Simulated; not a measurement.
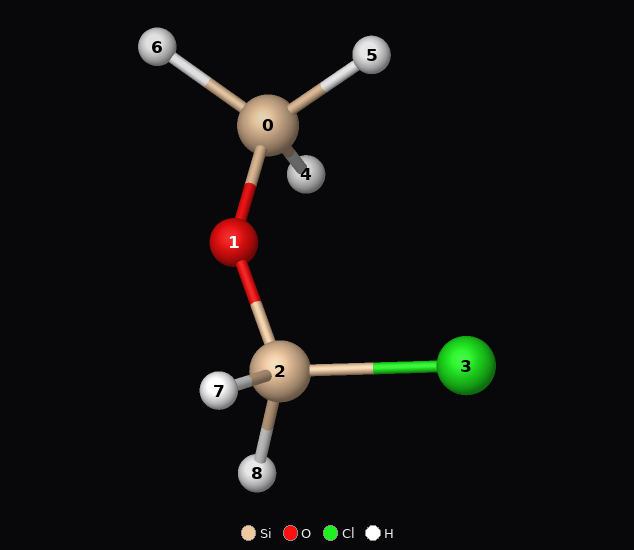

The structure as it stands in the input. Atoms are numbered from 0, in the order of the input.

The calculation was set up as follows.

```yaml
crystal:
  periodic: [false, false, false]
  atoms:
    - {symbol: Si, position_ang: [0.397010, 1.485798, 0.320175]}
    - {symbol: O, position_ang: [-0.519516, 0.129270, 0.179536]}
    - {symbol: Si, position_ang: [-0.574320, -1.412222, -0.312410]}
    - {symbol: Cl, position_ang: [1.258959, -2.301255, -0.057970]}
    - {symbol: H, position_ang: [0.978792, 1.918345, -1.141967]}
    - {symbol: H, position_ang: [1.525718, 1.239655, 1.250547]}
    - {symbol: H, position_ang: [-0.475448, 2.558883, 0.852000]}
    - {symbol: H, position_ang: [-1.553271, -2.144313, 0.515316]}
    - {symbol: H, position_ang: [-0.897078, -1.481541, -1.753783]}
basis:
  gaussian: {orbitals: def2-TZVP}
hamiltonian: {xc: pbe0, dispersion: d4}
relax: {f_tol: 0.005, max_steps: 200, constraints: [{distance: [0, 4]}]}
```

What the program printed (its end):

```
  distance Si 0 - H 4 held at 1.632001 Å   reaction = +1.8901e0 eV/Å
1175 factors; their error is unknown
mean field -30398.57590994 eV, -1117.1270597956 hartree, gradient 2.3e-5 eV, S^2 0.000000; 1 other end points of the search recorded, 0 dependent functions left out
the calculation of the forces begins
reference -30398.57594543 eV, -1117.1270610999 hartree; 29, 29 occupied and 143, 143 virtual orbitals, 1175 factors
Total energy: -30398.76030195 eV, -1117.1338360770 hartree
Atom 0 at     0.392390     1.481083     0.330552 Å, force     0.609898     0.451179    -1.730348 eV/Å
Atom 1 at    -0.499570     0.105951     0.264956 Å, force     0.001116    -0.002209    -0.000658 eV/Å
Atom 2 at    -0.565740    -1.410626    -0.304654 Å, force    -0.000376     0.001270    -0.001487 eV/Å
Atom 3 at     1.241968    -2.344537    -0.038947 Å, force    -0.000526     0.000754     0.000785 eV/Å
Atom 4 at     0.920351     1.869197    -1.164122 Å, force    -0.610907    -0.450831     1.731638 eV/Å
Atom 5 at     1.561410     1.289380     1.220717 Å, force     0.000397    -0.000359    -0.001635 eV/Å
Atom 6 at    -0.481095     2.563303     0.837510 Å, force    -0.000160    -0.000247     0.000622 eV/Å
Atom 7 at    -1.582844    -2.156323     0.461898 Å, force     0.000019     0.000039     0.000683 eV/Å
Atom 8 at    -0.846024    -1.404807    -1.756468 Å, force     0.000539     0.000403     0.000401 eV/Å
Dipole moment:    -0.159807     0.128840    -0.006213 e Å
```

Cost: the run behind this (9 atoms in its input) took 18 s (wall time) on 4 threads (processor not recorded). The program was a development build.
